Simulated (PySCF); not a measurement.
# C₃H₉AlF₃N: what the fields show

```yaml
atoms:
  - { symbol: C, position_ang: [-1.1540, -0.9326, 1.1042] }
  - { symbol: C, position_ang: [-0.7942, 0.3469, 0.3317] }
  - { symbol: Al, position_ang: [0.8932, 0.0028, -0.8302] }
  - { symbol: N, position_ang: [2.3379, 0.4628, 0.5326] }
  - { symbol: C, position_ang: [-1.5579, 0.3849, -0.9462] }
  - { symbol: F, position_ang: [-0.9202, -0.4381, -1.8704] }
  - { symbol: F, position_ang: [-2.8344, -0.0354, -0.9546] }
  - { symbol: F, position_ang: [-1.5602, 1.5902, -1.5237] }
  - { symbol: H, position_ang: [-2.2303, -1.0447, 1.2361] }
  - { symbol: H, position_ang: [-0.6869, -0.9124, 2.0866] }
  - { symbol: H, position_ang: [-0.7812, -1.8065, 0.5639] }
  - { symbol: H, position_ang: [-1.1119, 1.2217, 0.9079] }
  - { symbol: H, position_ang: [1.2536, -1.5106, -0.9669] }
  - { symbol: H, position_ang: [1.2704, 1.0817, -1.8863] }
  - { symbol: H, position_ang: [3.1944, 0.2238, 0.0434] }
  - { symbol: H, position_ang: [2.3709, 1.4529, 0.7667] }
  - { symbol: H, position_ang: [2.3038, -0.0755, 1.3953] }
```

Geometry: GFN2-xTB.

Method: PBE0/pcSseg-1, SCF density, gas phase, non-relativistic in PySCF.

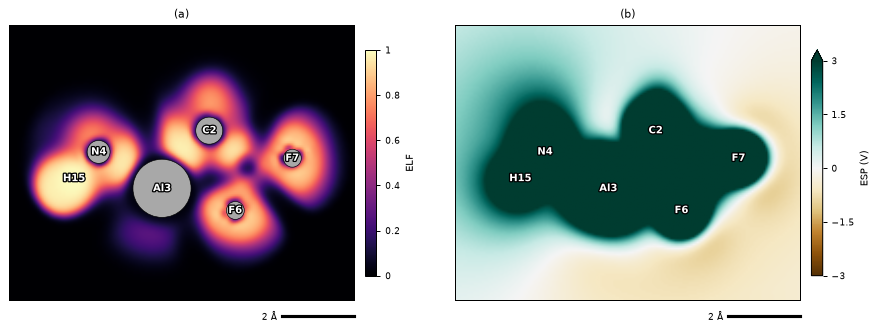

Figure 1. (a) electron localisation function; (b) molecular electrostatic potential on the plane of atoms C2, Al3 and N4. Grey discs cover the atomic cores in the ELF map.

**Interpret the plot.**

- The section cuts through C, Al, N, F and H sites.
- Al–N (2.04 Å): the ELF peaks at about 0.95 in the valence shell of N, 0.7 Å from its nucleus, and is about 0.70 at the midpoint.
- C–Al (2.08 Å): the ELF peaks at about 0.95 between the atoms; a polar covalent bond.
- Al–F (2.14 Å): the ELF is about 0.20 at the midpoint.
- N–H (1.01 Å): the ELF climbs to about 1 towards the hydrogen, as it does in any bond to H (a covalent bond by its length).
- The ELF also peaks beside F6 and F7, away from the bonds: lone-pair regions.
- In this plane, outside the dense part of the molecule, the potential is most negative (−1.0 V) near F7.

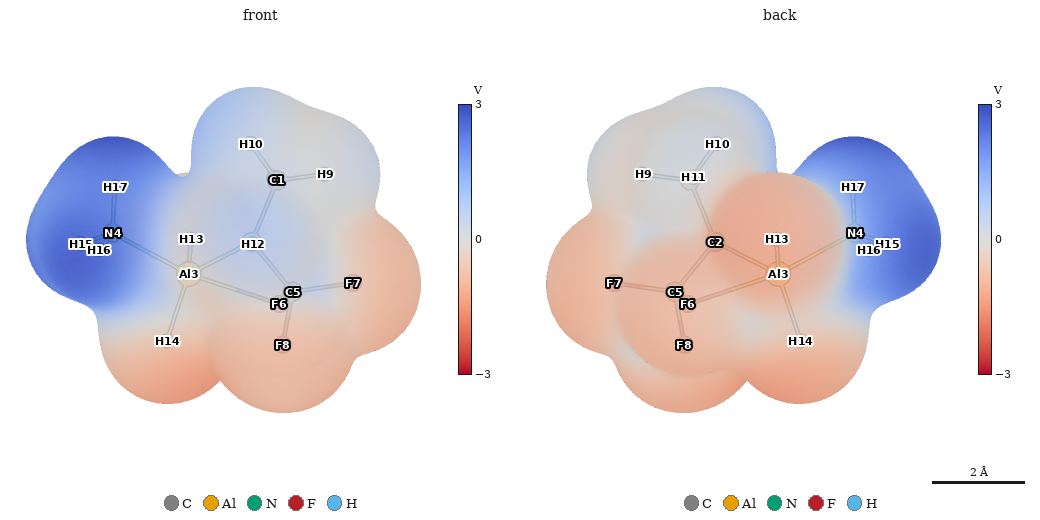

Figure 2. The electrostatic potential painted on the density surface at 0.002 e/bohr³, seen from the front and from behind; the colour scale runs from red (negative) to blue (positive).

**Describe the electrostatic potential map.**

The most negative region (about −1.3 V) lies over F8 and H14, the most positive (about +2.7 V) over H16 and H17.

**What dipole moment does the calculation give?**

Its dipole moment is 6.55 D.

Time and hardware: the PBE0/pcSseg-1 NMR shielding run behind this (17 atoms in its input) took 56 s (wall time) on one thread of Arm Neoverse V1, with a peak memory of 0.84 GiB. The host was shared with other jobs, which can slow a run.
